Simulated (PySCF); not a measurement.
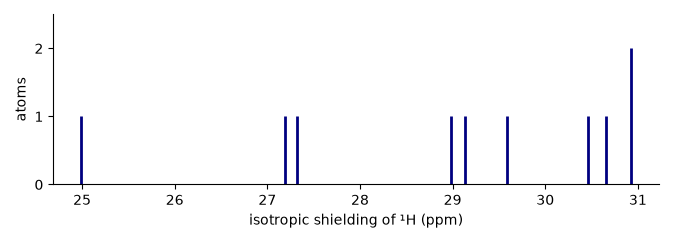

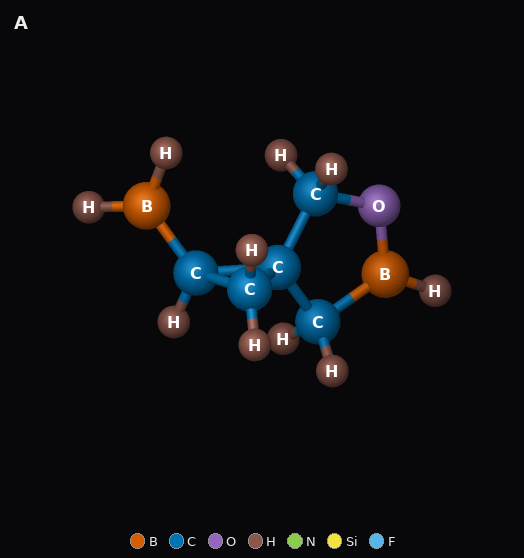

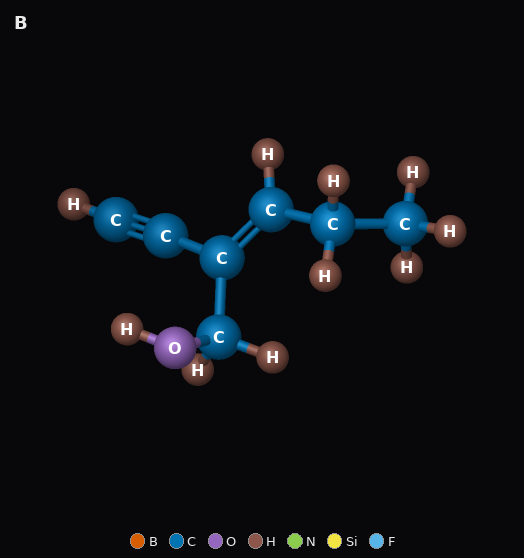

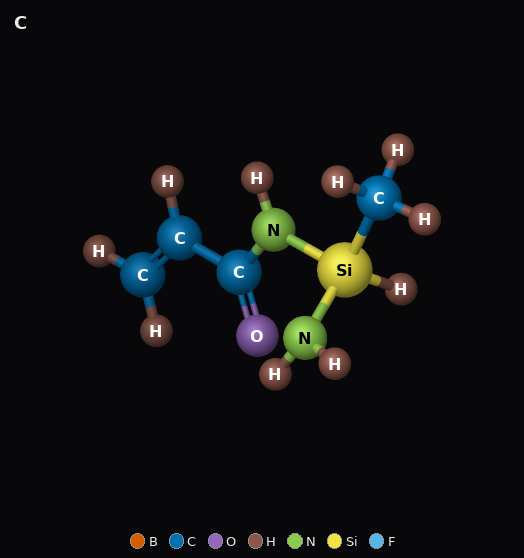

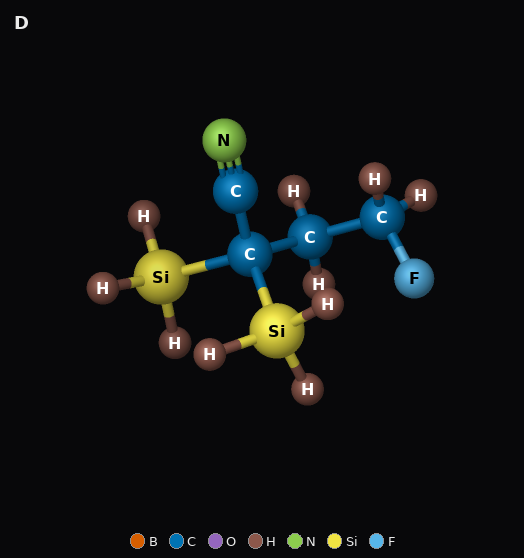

The sticks are computed shieldings of one of the molecules, for one fixed geometry (GFN2-xTB) with near-equal lines merged to their mean. Low shielding means a high chemical shift. Method: GIAO PBE0/pcSseg-1 NMR shielding, non-relativistic, gas phase (PySCF 2.14.0).

Which molecule gives this pattern?

B, `C#C/C(=C/CC)CO`. Its 10 H atoms give lines at 24.99, 27.19, 27.32, 28.98, 29.13, 29.59, 30.46, 30.66, 30.93 (2 atoms) ppm.

The geometry is semi-empirical. Around B, Si such bond lengths and angles can be off by a tenth of an ångström or more and by several degrees, and values that hang on the shape move with them.

Timing: 4 timed runs behind this (PBE0/pcSseg-1 NMR shielding; inputs of 18 atoms) took 20 to 58 s of wall time each, on one thread of various Arm Neoverse processors. The hosts were shared with other jobs, which can slow a run.
